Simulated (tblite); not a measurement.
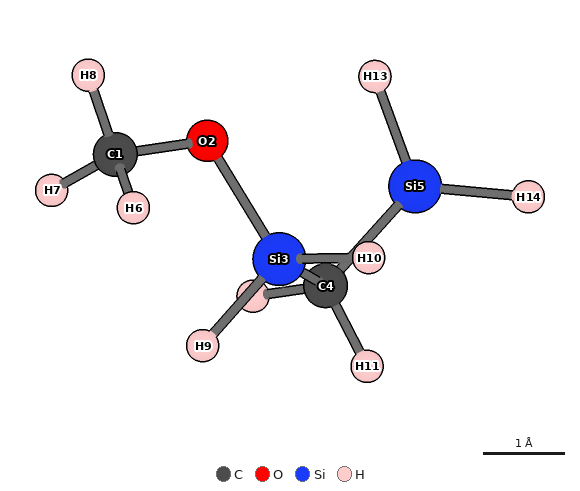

Starting structure of C2H9OSi2 (multiplicity 2). A ball-and-stick model, seen from a free direction.

All numbers below come from GFN2-xTB geometry optimisation, gas phase (tblite 0.8.0).

```xyz
14

C    -2.2470    0.8634   -0.0542
O    -0.8915    0.9835    0.0718
Si   -0.2327   -0.3492    0.9520
C     1.2655   -1.0235    0.1294
Si    2.6701    0.1188   -0.0506
H    -2.6596    0.4672    0.9049
H    -2.4955    0.1812   -0.8943
H    -2.6825    1.8662   -0.2449
H    -1.2715   -1.4099    0.9173
H     0.0328    0.0384    2.3440
H     1.6078   -1.9294    0.7104
H     0.9537   -1.4143   -0.8660
H     2.3762    1.3727   -0.7338
H     3.5736    0.2344    1.0719
```

**Where does the relaxation end?**

Over 142 geometry steps the energy falls by 13.9 kcal/mol. H14 moves most after the best rigid fit: 1.79 Å. Largest moves by element: H 1.79 Å, Si 0.69 Å, C 0.57 Å, O 0.54 Å. Near-neighbour distances that change, for instance: O2–Si3 1.728 → 1.628 Å, C4–Si5 1.819 → 1.899 Å, Si3–C4 1.837 → 1.893 Å, C4–H11 1.129 → 1.089 Å. Bond angles that change, for instance: C1–O2–Si3 110.9° → 127.2°, O2–Si3–C4 111.5° → 100.5°, C4–Si3–H9 107.3° → 113.9°. Among other motions, groups turn about Si3–C4 by about 45°, O2–Si3 by about 40°, C1–O2 by about 20°. Cost: 0.81 s on 1 thread of Arm Neoverse V1 (shared host).

Step by step:

```
step  E − E(0), kcal/mol
   0                0.00
   1               -5.16
   2               -6.04
   3               -6.73
   4               -7.49
   5               -8.01
   6               -8.48
   7               -8.86
   8               -9.18
   9               -9.48
  10               -9.79
  17              -11.25
  24              -11.67
  31              -12.11
  38              -12.55
  45              -12.73
  52              -12.86
  59              -12.90
  66              -12.93
  73              -12.97
  79              -13.03
  86              -13.14
  93              -13.27
 100              -13.53
 107              -13.66
 114              -13.74
 121              -13.76
 128              -13.78
 135              -13.84
 142              -13.87
```

Final geometry:

```xyz
14

C    -1.8580    1.2108    0.1772
O    -0.6573    0.5061    0.1705
Si   -0.3894   -0.9888    0.7582
C     1.4443   -1.2023    0.3391
Si    2.2780    0.4295   -0.1605
H    -2.2061    1.3748    1.2001
H    -2.6325    0.6675   -0.3699
H    -1.6892    2.1752   -0.3036
H    -1.2683   -1.9647    0.1014
H    -0.6629   -1.0288    2.2004
H     1.9523   -1.6435    1.1952
H     1.5485   -1.9244   -0.4699
H     1.8700    0.9395   -1.4636
H     2.2699    1.4487    0.8834
```

After the run, drawn alike:

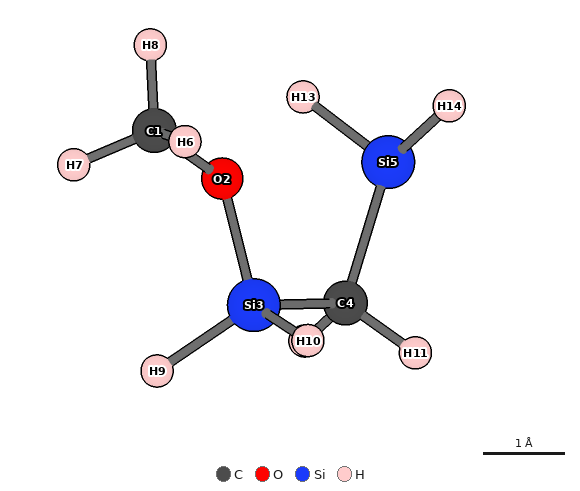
